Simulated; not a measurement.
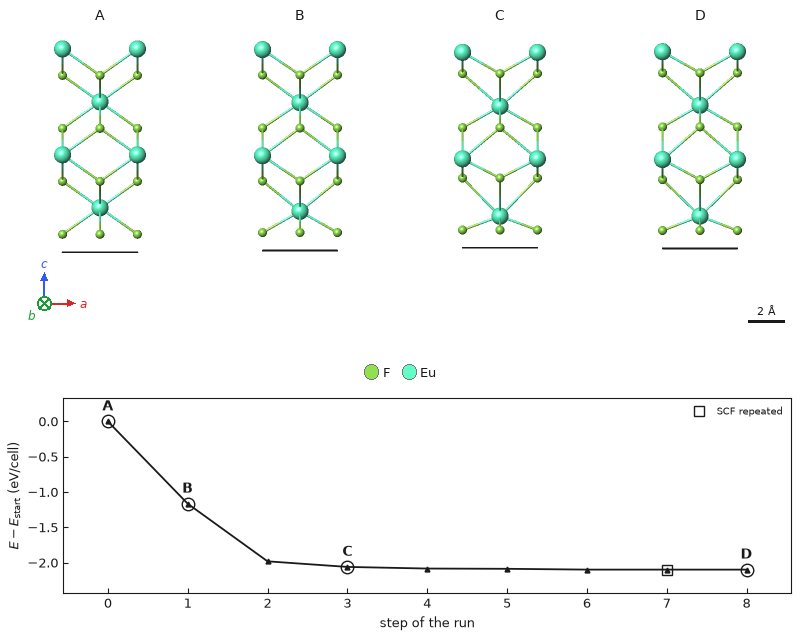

Frames of a relaxation of a slab of composition EuF2 (cut from the Fm-3m phase), marked on the history of the run. Style: ball-and-stick. Shown: the cell of the calculation, outlined in the plane, without the vacuum, along the b axis.

The slab is the (1 0 0) face of EuF2.

The calculation used DFT PBE+U, scalar-relativistic, plane waves, PAW.

The input:
```yaml
crystal:
  lattice:
    - [4.176482603, 0.0, 0.0]
    - [0.0, 4.176482603, 0.0]
    - [0.0, 0.0, 25.3362670952]
  atoms:
    - { symbol: F, position: [0.5, 0.0, 0.2960183508] }
    - { symbol: F, position: [0.0, 0.5, 0.2960183508] }
    - { symbol: Eu, position: [0.5, 0.5, 0.354298822], spin: 7.47 }
    - { symbol: F, position: [0.0, 0.5, 0.4125792932] }
    - { symbol: F, position: [0.5, 0.0, 0.4125792932] }
    - { symbol: Eu, position: [0.0, 0.0, 0.4708597644], spin: 7.47 }
    - { symbol: F, position: [0.5, 0.0, 0.5291402356] }
    - { symbol: F, position: [0.0, 0.5, 0.5291402356] }
    - { symbol: Eu, position: [0.5, 0.5, 0.5874207068], spin: 7.47 }
    - { symbol: F, position: [0.0, 0.5, 0.645701178] }
    - { symbol: F, position: [0.5, 0.0, 0.645701178] }
    - { symbol: Eu, position: [0.0, 0.0, 0.7039816492], spin: 7.47 }
basis:
  ecutwfc: 420
kpoints:
  mp_grid: { grid: [7, 7, 1] }
hamiltonian:
  xc: pbe
  hubbard: { sites: [{ species: Eu, l: f, u_eff: 6.0 }] }
scf:
  occupations: { method: gaussian, width: 0.05 }
  lower_state_search: "off"
output:
  forces: true
  eigenvalues: true
  populations: true
  write_density: true
  write_potential: true
  elf: true
  volumetric_format: npy
magnetization:
  spin_polarized: true
relax:
  adjacent_minimum: "off"
  f_tol: 0.02
  max_steps: 60
efield:
  axis: 3
  dipole_correction: true
  ramp_width: 0.04
checkpoint:
  read: start.run
  write: ck
  compress: false
  write_wavefunctions: false
  write_every: 100000
```

Run as
```bash
dft run input.yaml --threads 4 --pin off --max-ram 10240MiB --backend cpu --events-out ev --progress --plain --runs-dir out
```

What happens along the run?

Answer. The energy falls by 2.097 eV per cell of the calculation in 7 accepted moves (8 points after the start). The largest force component goes from 3.8 to 0.0074 eV/Å. 1 step only repeated the SCF at the same geometry. The atom that moves furthest relative to the layer's centre is Eu3 (0.46 Å along the normal (−c)). By element the largest moves are Eu 0.46 Å, F 0.21 Å. The cell stays as it was. Some distances before and after: Eu3–F4 2.558 → 2.912 Å, F1–Eu3 2.558 → 2.239 Å, Eu6–F7 2.558 → 2.771 Å, Eu9–F10 2.558 → 2.762 Å. Among the angles between lasting bonds that change: Eu3–F1–Eu3 109.5° → 137.7°, Eu3–F4–Eu3 109.5° → 91.6°, Eu6–F4–Eu6 109.5° → 123.4°. The run may lie on a higher electronic state than the lowest, so the end point isn't shown to be the ground-state structure. From step 0 to 1: Eu3 moves most (0.20 Å), energy −1.164 eV per cell of the calculation. From step 1 to 3: Eu3 moves most (0.27 Å), energy −0.895 eV per cell of the calculation. From step 3 to 8: F atoms move most (0.09 Å), energy −38.4 meV per cell of the calculation.

```json
{"step": "0", "E − E(0), meV/atom": "0.00", "largest force component, eV/Å": "3.8095", "note": ""}
{"step": "1", "E − E(0), meV/atom": "-97.02", "largest force component, eV/Å": "2.6597", "note": ""}
{"step": "2", "E − E(0), meV/atom": "-164.98", "largest force component, eV/Å": "0.6931", "note": ""}
{"step": "3", "E − E(0), meV/atom": "-171.57", "largest force component, eV/Å": "0.3321", "note": ""}
{"step": "4", "E − E(0), meV/atom": "-173.50", "largest force component, eV/Å": "0.3943", "note": ""}
{"step": "5", "E − E(0), meV/atom": "-173.81", "largest force component, eV/Å": "0.3301", "note": ""}
{"step": "6", "E − E(0), meV/atom": "-174.75", "largest force component, eV/Å": "0.0263", "note": ""}
{"step": "7", "E − E(0), meV/atom": "-174.75", "largest force component, eV/Å": "0.0262", "note": "same geometry, SCF repeated"}
{"step": "8", "E − E(0), meV/atom": "-174.77", "largest force component, eV/Å": "0.0074", "note": ""}
```

Time and hardware: the PBE+U relaxation behind this (12 atoms in its input) needed 16 min (wall time) on 4 threads of Arm Neoverse V1, with a peak memory of 2.5 GiB. The host was shared with other jobs. The program was a development build.
